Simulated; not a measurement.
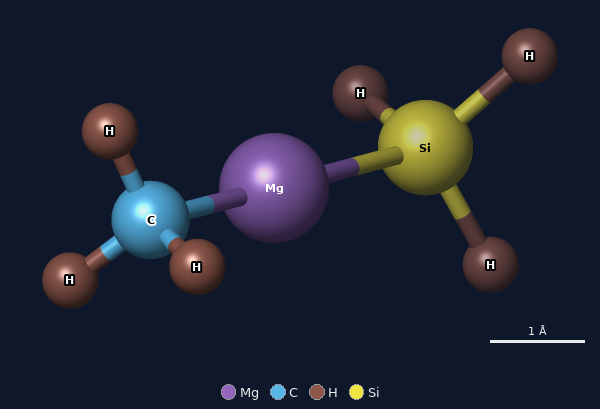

Fig. 1: The input geometry (ball-and-stick view, seen at a tilt). Sticks mark near contacts. Bond lengths as drawn: C–H 1.11 Å, C–Mg 2.10 Å, H–Si 1.51 Å and Mg–Si 2.60 Å.

# Run report: CH6MgSi, geometry relaxation

The run: geometry relaxation of CH6MgSi (MgMe(SiH3)). Method and program: RHF/def2-SVPD.

**The input**
```yaml
crystal:
  periodic: [false, false, false]
  atoms:
    - { symbol: Mg, position_ang: [0.004525, 0.006843, 0.279054] }
    - { symbol: C, position_ang: [-0.001011, -0.007607, 2.38304] }
    - { symbol: H, position_ang: [-1.012661, -0.206576, 2.796691] }
    - { symbol: H, position_ang: [0.333311, 0.961012, 2.811933] }
    - { symbol: H, position_ang: [0.6714, -0.788507, 2.79795] }
    - { symbol: Si, position_ang: [0.002283, 0.009547, -2.317025] }
    - { symbol: H, position_ang: [1.337928, 0.384127, -2.921126] }
    - { symbol: H, position_ang: [-0.993327, 0.97848, -2.916353] }
    - { symbol: H, position_ang: [-0.342447, -1.337319, -2.914154] }
basis:
  gaussian: { orbitals: def2-SVPD }
hamiltonian:
  xc: hf
output:
  forces: true
relax:
  f_tol: 0.003
  max_steps: 120
```

Launched with:
```bash
dft run input.yaml --threads 1 --pin off --max-ram 2560MiB --backend cpu --events-out ev --progress --plain --runs-dir out
```

**What the program printed**
```
The last accepted step is kept in [file] (removed where the run ends without a failure and the disk answers)
Engine: dft, aarch64-unknown-linux-gnu
Functional definition: HF
  exchange = exact_x
  correlation = 0
1148 factors; integrals over basis functions are off by at most 3.7e-4 eV
mean field evaluation 1: about -14411.2545 eV, gradient 2.6e1 eV
mean field evaluation 2: about -14411.2982 eV, gradient 2.6e1 eV
mean field evaluation 4: about -14413.5800 eV, gradient 2.4e0 eV
mean field evaluation 8: about -14413.6178 eV, gradient 7.8e-2 eV
mean field -14413.61782060 eV, -529.6906850061 hartree, gradient 1.3e-5 eV, S^2 0.000000; 0 other end points of the search recorded, 0 dependent functions left out
the calculation of the forces begins
reference -14413.61782060 eV, -529.6906850061 hartree; 19, 19 occupied and 94, 94 virtual orbitals, 1148 factors
relax step   1: F+E_penalty+E_count = -14413.61782060 eV  Δ(F+E_penalty+E_count) = +0.000e0 eV  max|allowed force component| = 6.811e-1 eV/Å  Δτ_max = 0.0000 Å  (31 SCF iters, accepted)
these checks for a lower state are left out or cut short: starts, cluster_reference, orbital_swaps, neighbouring_geometries, increment
1148 factors; integrals over basis functions are off by at most 3.5e-4 eV
mean field evaluation 16: about -14413.6420 eV, gradient 4.7e-4 eV
mean field -14413.64195422 eV, -529.6915719001 hartree, gradient 2.5e-5 eV, S^2 0.000000; 0 other end points of the search recorded, 0 dependent functions left out
the calculation of the forces begins
reference -14413.64195422 eV, -529.6915719001 hartree; 19, 19 occupied and 94, 94 virtual orbitals, 1148 factors
relax step   2: F+E_penalty+E_count = -14413.64195422 eV  Δ(F+E_penalty+E_count) = -2.413e-2 eV  max|allowed force component| = 2.112e-1 eV/Å  Δτ_max = 0.0375 Å  (28 SCF iters, accepted)
these checks for a lower state are left out or cut short: starts, cluster_reference, orbital_swaps, neighbouring_geometries, increment
1148 factors; integrals over basis functions are off by at most 3.4e-4 eV
mean field -14413.64411987 eV, -529.6916514862 hartree, gradient 2.5e-5 eV, S^2 0.000000; 0 other end points of the search recorded, 0 dependent functions left out
the calculation of the forces begins
reference -14413.64411987 eV, -529.6916514862 hartree; 19, 19 occupied and 94, 94 virtual orbitals, 1148 factors
relax step   3: F+E_penalty+E_count = -14413.64411987 eV  Δ(F+E_penalty+E_count) = -2.166e-3 eV  max|allowed force component| = 3.092e-2 eV/Å  Δτ_max = 0.0135 Å  (29 SCF iters, accepted)
these checks for a lower state are left out or cut short: starts, cluster_reference, orbital_swaps, neighbouring_geometries, increment
1148 factors; integrals over basis functions are off by at most 3.4e-4 eV
mean field -14413.64418580 eV, -529.6916539091 hartree, gradient 7.4e-5 eV, S^2 0.000000; 0 other end points of the search recorded, 0 dependent functions left out
the calculation of the forces begins
reference -14413.64418580 eV, -529.6916539091 hartree; 19, 19 occupied and 94, 94 virtual orbitals, 1148 factors
relax step   4: F+E_penalty+E_count = -14413.64418580 eV  Δ(F+E_penalty+E_count) = -6.593e-5 eV  max|allowed force component| = 8.641e-3 eV/Å  Δτ_max = 0.0019 Å  (20 SCF iters, accepted)
these checks for a lower state are left out or cut short: starts, cluster_reference, orbital_swaps, neighbouring_geometries, increment
1148 factors; integrals over basis functions are off by at most 3.4e-4 eV
mean field evaluation 32: about -14413.6442 eV, gradient 2.0e-1 eV
mean field -14413.64419499 eV, -529.6916542468 hartree, gradient 8.2e-6 eV, S^2 0.000000; 0 other end points of the search recorded, 0 dependent functions left out
the calculation of the forces begins
reference -14413.64419499 eV, -529.6916542468 hartree; 19, 19 occupied and 94, 94 virtual orbitals, 1148 factors
relax step   5: F+E_penalty+E_count = -14413.64419499 eV  Δ(F+E_penalty+E_count) = -9.188e-6 eV  max|allowed force component| = 1.062e-3 eV/Å  Δτ_max = 0.0033 Å  (23 SCF iters, accepted)
```

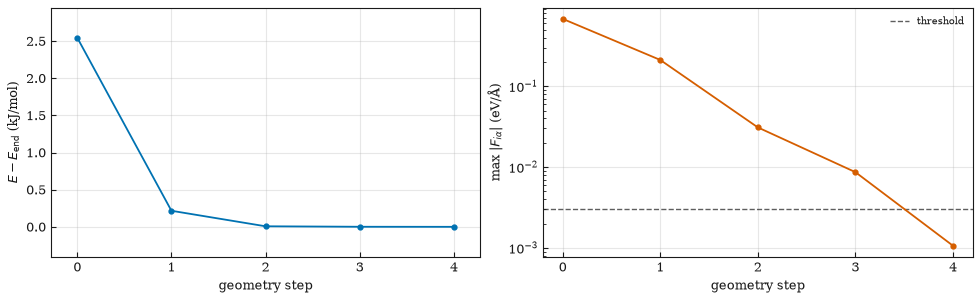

Fig. 2: Progress of the relaxation, step by step (the first geometry is step 0 here and step 1 in the log).

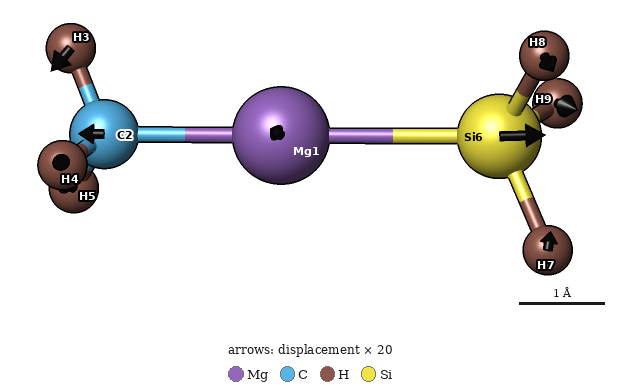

Fig. 3: The starting structure with the displacements as black arrows, magnified 20 times (ball-and-stick view, seen on its broad side). The two geometries are laid on each other by the best rigid fit. Si6 moves most after the best rigid fit: 0.028 Å. Largest moves by element: Si 0.028 Å, H 0.019 Å, C 0.016 Å, Mg 0.010 Å. Among the contacts that change: Mg1–Si6 2.596 → 2.631 Å, Si6–H7 1.513 → 1.493 Å, C2–H3 1.111 → 1.096 Å, Mg1–C2 2.104 → 2.113 Å. The energy falls by 2.54 kJ/mol in 4 geometry steps. The largest force component goes from 0.68 to 0.0011 eV/Å. (Atoms are counted from 1 in the order of the input.)

```
1148 factors; integrals over basis functions are off by at most 3.4e-4 eV
mean field -14413.64419499 eV, -529.6916542468 hartree, gradient 8.2e-6 eV, S^2 0.000000; 1 other end points of the search recorded, 0 dependent functions left out
the calculation of the forces begins
reference -14413.64419499 eV, -529.6916542468 hartree; 19, 19 occupied and 94, 94 virtual orbitals, 1148 factors
Total energy: -14413.64419499 eV, -529.6916542468 hartree
Atom 0 at     0.000632     0.000344     0.286236 Å, force    -0.000156    -0.000262     0.001062 eV/Å
Atom 1 at    -0.001217    -0.007972     2.398891 Å, force    -0.000037    -0.000067    -0.000300 eV/Å
Atom 2 at    -0.998692    -0.202936     2.808477 Å, force     0.000145     0.000055    -0.000082 eV/Å
Atom 3 at     0.329536     0.950322     2.814787 Å, force     0.000001     0.000051    -0.000368 eV/Å
Atom 4 at     0.664170    -0.776588     2.807806 Å, force     0.000011     0.000161    -0.000145 eV/Å
Atom 5 at     0.001387     0.008120    -2.344811 Å, force    -0.000059    -0.000090    -0.000162 eV/Å
Atom 6 at     1.326419     0.381520    -2.922802 Å, force     0.000030     0.000044     0.000205 eV/Å
Atom 7 at    -0.983247     0.971073    -2.921388 Å, force     0.000058     0.000105     0.000065 eV/Å
Atom 8 at    -0.338987    -1.323883    -2.927187 Å, force     0.000007     0.000003    -0.000277 eV/Å
Dipole moment:     0.000361     0.000092     0.205137 e Å
```

**Trajectory as extended XYZ (Å, eV, eV/Å), 5 frames, from step=1 to step=5**
```
9
Properties=species:S:1:pos:R:3:forces:R:3 step=1 energy=-14413.61782
Mg    0.0045    0.0068    0.2791   -0.0005  -0.0012   0.1305
C    -0.0010   -0.0076    2.3830   -0.0024  -0.0053   0.5949
H    -1.0127   -0.2066    2.7967    0.4648   0.0917  -0.1709
H     0.3333    0.9610    2.8119   -0.1534  -0.4450  -0.1796
H     0.6714   -0.7885    2.7980   -0.3085   0.3592  -0.1719
Si    0.0023    0.0095   -2.3170   -0.0018  -0.0013  -0.6811
H     1.3379    0.3841   -2.9211   -0.2955  -0.0825   0.1615
H    -0.9933    0.9785   -2.9164    0.2207  -0.2139   0.1596
H    -0.3424   -1.3373   -2.9142    0.0765   0.2981   0.1569
9
Properties=species:S:1:pos:R:3:forces:R:3 step=2 energy=-14413.64195
Mg    0.0035    0.0051    0.2936   -0.0007  -0.0009  -0.1247
C    -0.0012   -0.0079    2.4026   -0.0010  -0.0022   0.2112
H    -1.0009   -0.2041    2.8159    0.1008   0.0202  -0.0624
H     0.3296    0.9502    2.8281   -0.0327  -0.0947  -0.0635
H     0.6640   -0.7792    2.8165   -0.0664   0.0779  -0.0624
Si    0.0021    0.0094   -2.3545   -0.0009  -0.0016   0.0167
H     1.3300    0.3822   -2.9369   -0.0727  -0.0200   0.0298
H    -0.9870    0.9730   -2.9329    0.0546  -0.0524   0.0287
H    -0.3402   -1.3288   -2.9323    0.0190   0.0737   0.0267
9
Properties=species:S:1:pos:R:3:forces:R:3 step=3 energy=-14413.64412
Mg    0.0028    0.0039    0.2853   -0.0006  -0.0010   0.0056
C    -0.0012   -0.0080    2.3965    0.0001   0.0002   0.0309
H    -0.9987   -0.2034    2.8060   -0.0039  -0.0006  -0.0067
H     0.3291    0.9487    2.8166    0.0015   0.0043  -0.0070
H     0.6630   -0.7773    2.8063    0.0029  -0.0029  -0.0068
Si    0.0019    0.0090   -2.3431   -0.0009  -0.0015  -0.0068
H     1.3252    0.3809   -2.9244    0.0130   0.0040  -0.0023
H    -0.9832    0.9696   -2.9210   -0.0091   0.0097  -0.0028
H    -0.3389   -1.3236   -2.9222   -0.0030  -0.0122  -0.0041
9
Properties=species:S:1:pos:R:3:forces:R:3 step=4 energy=-14413.64419
Mg    0.0022    0.0030    0.2862   -0.0005  -0.0008  -0.0027
C    -0.0012   -0.0080    2.3983    0.0002   0.0003   0.0086
H    -0.9990   -0.2033    2.8070   -0.0001   0.0001  -0.0014
H     0.3294    0.9494    2.8164    0.0002   0.0005  -0.0018
H     0.6635   -0.7774    2.8070    0.0002   0.0000  -0.0015
Si    0.0018    0.0088   -2.3447   -0.0007  -0.0012   0.0033
H     1.3262    0.3813   -2.9245    0.0011   0.0006  -0.0008
H    -0.9837    0.9705   -2.9216   -0.0004   0.0009  -0.0013
H    -0.3391   -1.3244   -2.9239    0.0000  -0.0003  -0.0024
9
Properties=species:S:1:pos:R:3:forces:R:3 step=5 energy=-14413.64420
Mg    0.0006    0.0003    0.2862   -0.0002  -0.0003   0.0011
C    -0.0012   -0.0080    2.3989    0.0000  -0.0001  -0.0003
H    -0.9987   -0.2029    2.8085    0.0001   0.0001  -0.0001
H     0.3295    0.9503    2.8148    0.0000   0.0001  -0.0004
H     0.6642   -0.7766    2.8078    0.0000   0.0002  -0.0001
Si    0.0014    0.0081   -2.3448   -0.0001  -0.0001  -0.0002
H     1.3264    0.3815   -2.9228    0.0000   0.0000   0.0002
H    -0.9832    0.9711   -2.9214    0.0001   0.0001   0.0001
H    -0.3390   -1.3239   -2.9272    0.0000   0.0000  -0.0003
```

**Summary**

| quantity | value |
| --- | --- |
| outcome | converged |
| total energy | −14413.6442 eV |
| mean-field energy | −14413.6442 eV |
| largest force (length of the vector) at the end | 0.001 eV/Å |
| hardware | 1 thread of Arm Neoverse V2, 112 GiB of memory available, shared host |
| wall time | 12 s |
| peak memory | 0.21 GiB |
